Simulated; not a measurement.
**AlNH$_{4}$SClF: molecular dynamics (part 1 of 5)**

- system: AlNH$_{4}$SClF
- method: RKS B3LYP-D4/6-31G*

It belongs to a series of runs on one base structure; here: dynamics from the highest image of the converged band. Figures and captions count atoms from 1; the log counts them from 0 in places.

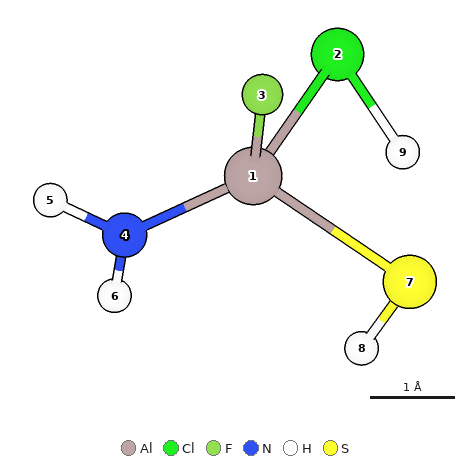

Fig. 1: The starting structure (ball-and-stick view, seen at a tilt; atoms are numbered from 1 in the order of the input). Sticks mark near contacts. Bond lengths as drawn: Al–Cl 2.49 Å, Al–F 1.66 Å, Al–N 1.77 Å, Al–S 2.30 Å, Cl–H 1.45 Å, H–N 1.01 Å and H–S 1.35 Å.

Input file
```yaml
crystal:
  periodic: [false, false, false]
  atoms:
    - { symbol: Al, position_ang: [-0.139401, 0.495806, -0.092418] }
    - { symbol: Cl, position_ang: [-0.244807, -0.022975, 2.344622] }
    - { symbol: F, position_ang: [1.369349, -0.070417, -0.471273] }
    - { symbol: "N", position_ang: [-1.57517, -0.039417, -0.979814] }
    - { symbol: H, position_ang: [-1.622139, -0.931834, -1.456234] }
    - { symbol: H, position_ang: [-2.495865, 0.37523, -0.922378] }
    - { symbol: S, position_ang: [-0.153614, 2.671837, 0.662769] }
    - { symbol: H, position_ang: [-1.495498, 2.818516, 0.580639] }
    - { symbol: H, position_ang: [-0.219455, 1.391056, 2.047789] }
basis:
  gaussian: { orbitals: "6-31G*" }
hamiltonian:
  xc: b3lyp
  dispersion: d4
md:
  timestep: 0.5
  n_steps: 122
  ensemble: nve
  temperature: 300.0
  initial_velocities: maxwell_boltzmann
  seed: 2046
```

Launched with:
```bash
dft run input.yaml --threads 2 --pin off --max-ram 3072MiB --backend cpu --events-out ev --progress --plain --runs-dir out
```

Log
```
Engine: dft, x86_64-unknown-linux-gnu
Functional definition: B3LYP
  parameter a0 = 0.2
  parameter ax = 0.72
  parameter ac = 0.81
  exchange = (1 - a0 - ax)*slater_x + ax*b88_x + a0*exact_x
  correlation = (1 - ac)*vwn_rpa_c + ac*lyp_c
962 factors; integrals over basis functions are off by at most 7.4e-4 eV
mean field evaluation 1: about -34222.3672 eV, gradient 6.8e1 eV
mean field evaluation 2: about -34205.7653 eV, gradient 1.1e2 eV
mean field evaluation 4: about -34231.0825 eV, gradient 4.4e0 eV
mean field evaluation 8: about -34231.1388 eV, gradient 5.1e-2 eV
mean field evaluation 16: about -34231.1388 eV, gradient 1.1e-5 eV
mean field -34231.13880688 eV, -1257.9711484536 hartree, gradient 1.1e-5 eV, S^2 0.000000; 0 other end points of the search recorded, 0 dependent functions left out
the calculation of the forces begins
reference -34231.13908156 eV, -1257.9711585478 hartree; 33, 33 occupied and 62, 62 virtual orbitals, 962 factors
md step     0: t =     0.00 fs  T =   300.0 K  F+E_penalty+E_count = -34231.51470166 eV  E_kin = 0.271446 eV  conserved = -34231.24325566 eV  (27 SCF iters)
these checks for a lower state are left out or cut short: starts, cluster_reference, orbital_swaps, neighbouring_geometries, increment
962 factors; integrals over basis functions are off by at most 7.4e-4 eV
mean field -34231.13377357 eV, -1257.9709634828 hartree, gradient 1.1e-5 eV, S^2 0.000000; 0 other end points of the search recorded, 0 dependent functions left out
the calculation of the forces begins
reference -34231.13404823 eV, -1257.9709735765 hartree; 33, 33 occupied and 62, 62 virtual orbitals, 962 factors
md step     1: t =     0.50 fs  T =   294.8 K  F+E_penalty+E_count = -34231.50993716 eV  E_kin = 0.266786 eV  conserved = -34231.24315161 eV  (30 SCF iters, 3 dispersion substeps)
[... from here on the SCF iterations and repeated set-up lines of each step are left out, up to the last step ...]
md step     2: t =     1.00 fs  T =   281.3 K  F+E_penalty+E_count = -34231.49736090 eV  E_kin = 0.254519 eV  conserved = -34231.24284168 eV  (29 SCF iters, 3 dispersion substeps)
md step     3: t =     1.50 fs  T =   264.5 K  F+E_penalty+E_count = -34231.48179281 eV  E_kin = 0.239330 eV  conserved = -34231.24246285 eV  (30 SCF iters, 3 dispersion substeps)
md step     4: t =     2.00 fs  T =   250.7 K  F+E_penalty+E_count = -34231.46904361 eV  E_kin = 0.226827 eV  conserved = -34231.24221619 eV  (25 SCF iters, 3 dispersion substeps)
md step     5: t =     2.50 fs  T =   243.9 K  F+E_penalty+E_count = -34231.46287938 eV  E_kin = 0.220641 eV  conserved = -34231.24223880 eV  (24 SCF iters, 3 dispersion substeps)
md step     6: t =     3.00 fs  T =   243.7 K  F+E_penalty+E_count = -34231.46297224 eV  E_kin = 0.220468 eV  conserved = -34231.24250380 eV  (24 SCF iters, 3 dispersion substeps)
md step     7: t =     3.50 fs  T =   245.8 K  F+E_penalty+E_count = -34231.46528854 eV  E_kin = 0.222445 eV  conserved = -34231.24284323 eV  (30 SCF iters, 3 dispersion substeps)
md step     8: t =     4.00 fs  T =   244.8 K  F+E_penalty+E_count = -34231.46459519 eV  E_kin = 0.221526 eV  conserved = -34231.24306951 eV  (30 SCF iters, 3 dispersion substeps)
md step     9: t =     4.50 fs  T =   236.8 K  F+E_penalty+E_count = -34231.45730883 eV  E_kin = 0.214222 eV  conserved = -34231.24308654 eV  (31 SCF iters, 3 dispersion substeps)
md step    10: t =     5.00 fs  T =   221.2 K  F+E_penalty+E_count = -34231.44302854 eV  E_kin = 0.200114 eV  conserved = -34231.24291467 eV  (30 SCF iters, 3 dispersion substeps)
md step    11: t =     5.50 fs  T =   200.8 K  F+E_penalty+E_count = -34231.42431163 eV  E_kin = 0.181665 eV  conserved = -34231.24264617 eV  (31 SCF iters, 3 dispersion substeps)
md step    12: t =     6.00 fs  T =   180.0 K  F+E_penalty+E_count = -34231.40529313 eV  E_kin = 0.162906 eV  conserved = -34231.24238754 eV  (24 SCF iters, 3 dispersion substeps)
md step    13: t =     6.50 fs  T =   163.3 K  F+E_penalty+E_count = -34231.39001687 eV  E_kin = 0.147794 eV  conserved = -34231.24222252 eV  (24 SCF iters, 3 dispersion substeps)
md step    14: t =     7.00 fs  T =   153.5 K  F+E_penalty+E_count = -34231.38108896 eV  E_kin = 0.138893 eV  conserved = -34231.24219612 eV  (24 SCF iters, 3 dispersion substeps)
md step    15: t =     7.50 fs  T =   151.0 K  F+E_penalty+E_count = -34231.37893054 eV  E_kin = 0.136617 eV  conserved = -34231.24231397 eV  (24 SCF iters, 3 dispersion substeps)
md step    16: t =     8.00 fs  T =   153.8 K  F+E_penalty+E_count = -34231.38168771 eV  E_kin = 0.139146 eV  conserved = -34231.24254175 eV  (24 SCF iters, 3 dispersion substeps)
md step    17: t =     8.50 fs  T =   158.0 K  F+E_penalty+E_count = -34231.38579038 eV  E_kin = 0.142980 eV  conserved = -34231.24280998 eV  (24 SCF iters, 3 dispersion substeps)
md step    18: t =     9.00 fs  T =   159.2 K  F+E_penalty+E_count = -34231.38708831 eV  E_kin = 0.144066 eV  conserved = -34231.24302253 eV  (25 SCF iters, 3 dispersion substeps)
md step    19: t =     9.50 fs  T =   153.9 K  F+E_penalty+E_count = -34231.38237896 eV  E_kin = 0.139296 eV  conserved = -34231.24308247 eV  (29 SCF iters, 3 dispersion substeps)
md step    20: t =    10.00 fs  T =   141.4 K  F+E_penalty+E_count = -34231.37089280 eV  E_kin = 0.127955 eV  conserved = -34231.24293755 eV  (31 SCF iters, 3 dispersion substeps)
md step    21: t =    10.50 fs  T =   124.2 K  F+E_penalty+E_count = -34231.35503773 eV  E_kin = 0.112411 eV  conserved = -34231.24262702 eV  (25 SCF iters, 3 dispersion substeps)
md step    22: t =    11.00 fs  T =   107.7 K  F+E_penalty+E_count = -34231.33971598 eV  E_kin = 0.097424 eV  conserved = -34231.24229169 eV  (24 SCF iters, 3 dispersion substeps)
md step    23: t =    11.50 fs  T =    97.3 K  F+E_penalty+E_count = -34231.33012431 eV  E_kin = 0.088012 eV  conserved = -34231.24211220 eV  (23 SCF iters, 3 dispersion substeps)
md step    24: t =    12.00 fs  T =    96.0 K  F+E_penalty+E_count = -34231.32902510 eV  E_kin = 0.086834 eV  conserved = -34231.24219133 eV  (23 SCF iters, 3 dispersion substeps)
md step    25: t =    12.50 fs  T =   102.5 K  F+E_penalty+E_count = -34231.33520624 eV  E_kin = 0.092728 eV  conserved = -34231.24247848 eV  (23 SCF iters, 3 dispersion substeps)
md step    26: t =    13.00 fs  T =   112.1 K  F+E_penalty+E_count = -34231.34424104 eV  E_kin = 0.101437 eV  conserved = -34231.24280449 eV  (24 SCF iters, 3 dispersion substeps)
md step    27: t =    13.50 fs  T =   119.4 K  F+E_penalty+E_count = -34231.35103027 eV  E_kin = 0.108031 eV  conserved = -34231.24299946 eV  (25 SCF iters, 3 dispersion substeps)
md step    28: t =    14.00 fs  T =   120.9 K  F+E_penalty+E_count = -34231.35240940 eV  E_kin = 0.109421 eV  conserved = -34231.24298808 eV  (31 SCF iters, 3 dispersion substeps)
md step    29: t =    14.50 fs  T =   116.7 K  F+E_penalty+E_count = -34231.34837535 eV  E_kin = 0.105572 eV  conserved = -34231.24280376 eV  (24 SCF iters, 3 dispersion substeps)
md step    30: t =    15.00 fs  T =   109.5 K  F+E_penalty+E_count = -34231.34165455 eV  E_kin = 0.099113 eV  conserved = -34231.24254194 eV  (24 SCF iters, 3 dispersion substeps)
md step    31: t =    15.50 fs  T =   103.8 K  F+E_penalty+E_count = -34231.33625902 eV  E_kin = 0.093953 eV  conserved = -34231.24230645 eV  (24 SCF iters, 3 dispersion substeps)
md step    32: t =    16.00 fs  T =   103.5 K  F+E_penalty+E_count = -34231.33586047 eV  E_kin = 0.093687 eV  conserved = -34231.24217362 eV  (24 SCF iters, 3 dispersion substeps)
md step    33: t =    16.50 fs  T =   110.9 K  F+E_penalty+E_count = -34231.34255079 eV  E_kin = 0.100370 eV  conserved = -34231.24218067 eV  (24 SCF iters, 3 dispersion substeps)
md step    34: t =    17.00 fs  T =   125.9 K  F+E_penalty+E_count = -34231.35622062 eV  E_kin = 0.113896 eV  conserved = -34231.24232462 eV  (24 SCF iters, 3 dispersion substeps)
md step    35: t =    17.50 fs  T =   145.9 K  F+E_penalty+E_count = -34231.37459846 eV  E_kin = 0.132034 eV  conserved = -34231.24256472 eV  (24 SCF iters, 3 dispersion substeps)
md step    36: t =    18.00 fs  T =   167.0 K  F+E_penalty+E_count = -34231.39391374 eV  E_kin = 0.151087 eV  conserved = -34231.24282680 eV  (31 SCF iters, 3 dispersion substeps)
md step    37: t =    18.50 fs  T =   184.6 K  F+E_penalty+E_count = -34231.41008897 eV  E_kin = 0.167073 eV  conserved = -34231.24301643 eV  (31 SCF iters, 3 dispersion substeps)
md step    38: t =    19.00 fs  T =   195.8 K  F+E_penalty+E_count = -34231.42022719 eV  E_kin = 0.177180 eV  conserved = -34231.24304722 eV  (31 SCF iters, 3 dispersion substeps)
md step    39: t =    19.50 fs  T =   200.1 K  F+E_penalty+E_count = -34231.42392694 eV  E_kin = 0.181043 eV  conserved = -34231.24288428 eV  (31 SCF iters, 3 dispersion substeps)
md step    40: t =    20.00 fs  T =   200.2 K  F+E_penalty+E_count = -34231.42375207 eV  E_kin = 0.181165 eV  conserved = -34231.24258739 eV  (30 SCF iters, 3 dispersion substeps)
md step    41: t =    20.50 fs  T =   201.1 K  F+E_penalty+E_count = -34231.42427257 eV  E_kin = 0.181969 eV  conserved = -34231.24230339 eV  (28 SCF iters, 3 dispersion substeps)
md step    42: t =    21.00 fs  T =   207.3 K  F+E_penalty+E_count = -34231.42980012 eV  E_kin = 0.187604 eV  conserved = -34231.24219651 eV  (30 SCF iters, 3 dispersion substeps)
md step    43: t =    21.50 fs  T =   220.6 K  F+E_penalty+E_count = -34231.44194125 eV  E_kin = 0.199606 eV  conserved = -34231.24233540 eV  (30 SCF iters, 3 dispersion substeps)
md step    44: t =    22.00 fs  T =   238.7 K  F+E_penalty+E_count = -34231.45859813 eV  E_kin = 0.215960 eV  conserved = -34231.24263807 eV  (31 SCF iters, 3 dispersion substeps)
md step    45: t =    22.50 fs  T =   256.7 K  F+E_penalty+E_count = -34231.47519578 eV  E_kin = 0.232266 eV  conserved = -34231.24292932 eV  (31 SCF iters, 3 dispersion substeps)
md step    46: t =    23.00 fs  T =   269.9 K  F+E_penalty+E_count = -34231.48729705 eV  E_kin = 0.244235 eV  conserved = -34231.24306163 eV  (30 SCF iters, 3 dispersion substeps)
md step    47: t =    23.50 fs  T =   276.2 K  F+E_penalty+E_count = -34231.49286810 eV  E_kin = 0.249878 eV  conserved = -34231.24299058 eV  (30 SCF iters, 3 dispersion substeps)
md step    48: t =    24.00 fs  T =   276.6 K  F+E_penalty+E_count = -34231.49301613 eV  E_kin = 0.250243 eV  conserved = -34231.24277267 eV  (29 SCF iters, 3 dispersion substeps)
md step    49: t =    24.50 fs  T =   274.8 K  F+E_penalty+E_count = -34231.49118325 eV  E_kin = 0.248670 eV  conserved = -34231.24251278 eV  (30 SCF iters, 3 dispersion substeps)
md step    50: t =    25.00 fs  T =   275.4 K  F+E_penalty+E_count = -34231.49153882 eV  E_kin = 0.249224 eV  conserved = -34231.24231463 eV  (30 SCF iters, 3 dispersion substeps)
md step    51: t =    25.50 fs  T =   281.9 K  F+E_penalty+E_count = -34231.49734728 eV  E_kin = 0.255094 eV  conserved = -34231.24225290 eV  (30 SCF iters, 3 dispersion substeps)
md step    52: t =    26.00 fs  T =   295.6 K  F+E_penalty+E_count = -34231.50978275 eV  E_kin = 0.267420 eV  conserved = -34231.24236226 eV  (30 SCF iters, 3 dispersion substeps)
md step    53: t =    26.50 fs  T =   314.7 K  F+E_penalty+E_count = -34231.52738048 eV  E_kin = 0.284744 eV  conserved = -34231.24263657 eV  (30 SCF iters, 3 dispersion substeps)
md step    54: t =    27.00 fs  T =   335.0 K  F+E_penalty+E_count = -34231.54617560 eV  E_kin = 0.303149 eV  conserved = -34231.24302620 eV  (30 SCF iters, 3 dispersion substeps)
md step    55: t =    27.50 fs  T =   350.5 K  F+E_penalty+E_count = -34231.56055643 eV  E_kin = 0.317121 eV  conserved = -34231.24343564 eV  (30 SCF iters, 3 dispersion substeps)
md step    56: t =    28.00 fs  T =   354.9 K  F+E_penalty+E_count = -34231.56482162 eV  E_kin = 0.321087 eV  conserved = -34231.24373458 eV  (30 SCF iters, 3 dispersion substeps)
md step    57: t =    28.50 fs  T =   344.2 K  F+E_penalty+E_count = -34231.55524058 eV  E_kin = 0.311453 eV  conserved = -34231.24378717 eV  (30 SCF iters, 3 dispersion substeps)
md step    58: t =    29.00 fs  T =   318.9 K  F+E_penalty+E_count = -34231.53207245 eV  E_kin = 0.288556 eV  conserved = -34231.24351632 eV  (30 SCF iters, 3 dispersion substeps)
md step    59: t =    29.50 fs  T =   284.7 K  F+E_penalty+E_count = -34231.50058806 eV  E_kin = 0.257621 eV  conserved = -34231.24296676 eV  (30 SCF iters, 3 dispersion substeps)
md step    60: t =    30.00 fs  T =   251.8 K  F+E_penalty+E_count = -34231.47017383 eV  E_kin = 0.227852 eV  conserved = -34231.24232160 eV  (29 SCF iters, 3 dispersion substeps)
md step    61: t =    30.50 fs  T =   231.6 K  F+E_penalty+E_count = -34231.45137843 eV  E_kin = 0.209547 eV  conserved = -34231.24183125 eV  (30 SCF iters, 3 dispersion substeps)
md step    62: t =    31.00 fs  T =   232.5 K  F+E_penalty+E_count = -34231.45205065 eV  E_kin = 0.210363 eV  conserved = -34231.24168800 eV  (31 SCF iters, 3 dispersion substeps)
md step    63: t =    31.50 fs  T =   257.0 K  F+E_penalty+E_count = -34231.47445487 eV  E_kin = 0.232520 eV  conserved = -34231.24193492 eV  (30 SCF iters, 3 dispersion substeps)
md step    64: t =    32.00 fs  T =   300.9 K  F+E_penalty+E_count = -34231.51471320 eV  E_kin = 0.272257 eV  conserved = -34231.24245571 eV  (31 SCF iters, 3 dispersion substeps)
md step    65: t =    32.50 fs  T =   355.4 K  F+E_penalty+E_count = -34231.56464832 eV  E_kin = 0.321604 eV  conserved = -34231.24304420 eV  (30 SCF iters, 3 dispersion substeps)
md step    66: t =    33.00 fs  T =   410.5 K  F+E_penalty+E_count = -34231.61497422 eV  E_kin = 0.371472 eV  conserved = -34231.24350247 eV  (31 SCF iters, 3 dispersion substeps)
md step    67: t =    33.50 fs  T =   458.2 K  F+E_penalty+E_count = -34231.65833143 eV  E_kin = 0.414610 eV  conserved = -34231.24372163 eV  (31 SCF iters, 3 dispersion substeps)
md step    68: t =    34.00 fs  T =   494.3 K  F+E_penalty+E_count = -34231.69093907 eV  E_kin = 0.447227 eV  conserved = -34231.24371160 eV  (30 SCF iters, 3 dispersion substeps)
md step    69: t =    34.50 fs  T =   518.2 K  F+E_penalty+E_count = -34231.71247451 eV  E_kin = 0.468909 eV  conserved = -34231.24356560 eV  (30 SCF iters, 3 dispersion substeps)
md step    70: t =    35.00 fs  T =   531.9 K  F+E_penalty+E_count = -34231.72470424 eV  E_kin = 0.481307 eV  conserved = -34231.24339714 eV  (29 SCF iters, 3 dispersion substeps)
md step    71: t =    35.50 fs  T =   537.7 K  F+E_penalty+E_count = -34231.72979276 eV  E_kin = 0.486504 eV  conserved = -34231.24328854 eV  (29 SCF iters, 3 dispersion substeps)
md step    72: t =    36.00 fs  T =   536.9 K  F+E_penalty+E_count = -34231.72907932 eV  E_kin = 0.485816 eV  conserved = -34231.24326284 eV  (31 SCF iters, 3 dispersion substeps)
md step    73: t =    36.50 fs  T =   529.9 K  F+E_penalty+E_count = -34231.72275437 eV  E_kin = 0.479474 eV  conserved = -34231.24328059 eV  (30 SCF iters, 3 dispersion substeps)
md step    74: t =    37.00 fs  T =   516.4 K  F+E_penalty+E_count = -34231.71050901 eV  E_kin = 0.467256 eV  conserved = -34231.24325265 eV  (30 SCF iters, 3 dispersion substeps)
md step    75: t =    37.50 fs  T =   497.2 K  F+E_penalty+E_count = -34231.69291638 eV  E_kin = 0.449838 eV  conserved = -34231.24307845 eV  (31 SCF iters, 3 dispersion substeps)
md step    76: t =    38.00 fs  T =   475.5 K  F+E_penalty+E_count = -34231.67292406 eV  E_kin = 0.430214 eV  conserved = -34231.24270976 eV  (30 SCF iters, 3 dispersion substeps)
md step    77: t =    38.50 fs  T =   457.9 K  F+E_penalty+E_count = -34231.65649182 eV  E_kin = 0.414282 eV  conserved = -34231.24220985 eV  (31 SCF iters, 3 dispersion substeps)
md step    78: t =    39.00 fs  T =   452.8 K  F+E_penalty+E_count = -34231.65149649 eV  E_kin = 0.409735 eV  conserved = -34231.24176170 eV  (30 SCF iters, 3 dispersion substeps)
md step    79: t =    39.50 fs  T =   467.9 K  F+E_penalty+E_count = -34231.66490577 eV  E_kin = 0.423333 eV  conserved = -34231.24157260 eV  (25 SCF iters, 3 dispersion substeps)
md step    80: t =    40.00 fs  T =   506.1 K  F+E_penalty+E_count = -34231.69966243 eV  E_kin = 0.457927 eV  conserved = -34231.24173497 eV  (30 SCF iters, 3 dispersion substeps)
md step    81: t =    40.50 fs  T =   564.9 K  F+E_penalty+E_count = -34231.75331462 eV  E_kin = 0.511147 eV  conserved = -34231.24216737 eV  (30 SCF iters, 3 dispersion substeps)
md step    82: t =    41.00 fs  T =   637.2 K  F+E_penalty+E_count = -34231.81922845 eV  E_kin = 0.576529 eV  conserved = -34231.24269988 eV  (30 SCF iters, 3 dispersion substeps)
md step    83: t =    41.50 fs  T =   713.9 K  F+E_penalty+E_count = -34231.88917908 eV  E_kin = 0.645969 eV  conserved = -34231.24321029 eV  (30 SCF iters, 3 dispersion substeps)
md step    84: t =    42.00 fs  T =   786.5 K  F+E_penalty+E_count = -34231.95533088 eV  E_kin = 0.711643 eV  conserved = -34231.24368787 eV  (29 SCF iters, 3 dispersion substeps)
md step    85: t =    42.50 fs  T =   847.1 K  F+E_penalty+E_count = -34232.01063466 eV  E_kin = 0.766452 eV  conserved = -34231.24418264 eV  (30 SCF iters, 3 dispersion substeps)
md step    86: t =    43.00 fs  T =   888.1 K  F+E_penalty+E_count = -34232.04830469 eV  E_kin = 0.803609 eV  conserved = -34231.24469618 eV  (30 SCF iters, 3 dispersion substeps)
md step    87: t =    43.50 fs  T =   902.8 K  F+E_penalty+E_count = -34232.06196218 eV  E_kin = 0.816879 eV  conserved = -34231.24508310 eV  (29 SCF iters, 3 dispersion substeps)
```

Timing: a run of the B3LYP-D4/6-31G* dynamics calculation behind this (9 atoms in its input) took 3.6 min of wall time on 2 threads of Arm Neoverse V2, with a peak memory of 0.21 GiB. The host was shared, so the time is rough. The program was a development build.
